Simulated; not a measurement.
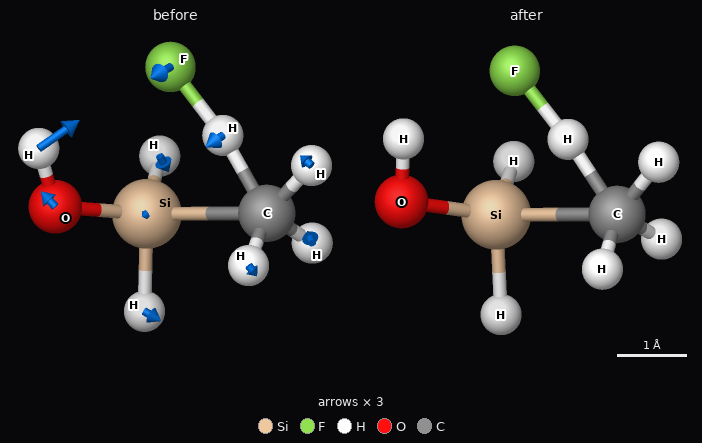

The structure of CH₇FOSi before (left) and after (right) a constrained relaxation, at one scale. The blue arrows give the displacements, 3 times their true length.

A ball-and-stick model, seen at a tilt.

The reaction that was planned forms Si1–C7, F2–H6 and breaks Si1–F2, H6–C7 (atoms numbered from 1 in input order).

Level of theory: RKS PBE0-D4/def2-SVP.

The input:
```yaml
crystal:
  periodic: [false, false, false]
  atoms:
    - {symbol: Si, position_ang: [-0.765000, 0.246300, -0.580100]}
    - {symbol: F, position_ang: [1.541800, 0.605800, -0.872300]}
    - {symbol: H, position_ang: [-0.509300, -0.225800, -1.923000]}
    - {symbol: H, position_ang: [-2.109500, -0.064100, -0.105800]}
    - {symbol: O, position_ang: [-0.718100, 1.814000, -0.232100]}
    - {symbol: H, position_ang: [1.036100, -0.177800, -0.008100]}
    - {symbol: C, position_ang: [0.323500, -0.916200, 0.801300]}
    - {symbol: H, position_ang: [0.077300, 2.305300, -0.437100]}
    - {symbol: H, position_ang: [-0.154200, -1.866900, 0.582400]}
    - {symbol: H, position_ang: [1.359900, -1.198700, 1.046200]}
    - {symbol: H, position_ang: [-0.082500, -0.521900, 1.728600]}
basis:
  gaussian: {orbitals: def2-SVP}
hamiltonian: {xc: pbe0, dispersion: d4}
relax: {f_tol: 0.04, max_steps: 150, escape_saddle: false, constraints: [{distance: [0, 6]}, {distance: [1, 5]}, {distance: [0, 1]}, {distance: [5, 6]}]}
```

Command:
```bash
dft run in.yaml --threads 4 --pin off --events-out ev --progress --plain --max-ram 9574MiB
```

> Summarise the run.

After 7 geometry steps the energy has fallen by 16.3 kJ/mol. Largest force component left free by the constraints: 1.3 eV/Å at the start, 0.016 eV/Å at the end. The largest move after the best rigid fit is that of H8, 0.25 Å. Largest moves by element: H 0.25 Å, F 0.17 Å, O 0.10 Å, Si 0.03 Å, C 0.02 Å. Some distances before and after: Si1–O5 1.607 → 1.643 Å, Si1–H3 1.446 → 1.480 Å, Si1–H4 1.459 → 1.488 Å, O5–H8 0.957 → 0.974 Å. Among the angles between lasting bonds that change: Si1–O5–H8 118.6° → 105.5°, H4–Si1–O5 99.4° → 105.2°, Si1–C7–H10 140.6° → 136.3°. Cost: 21 s on 4 threads of AMD EPYC (shared host).
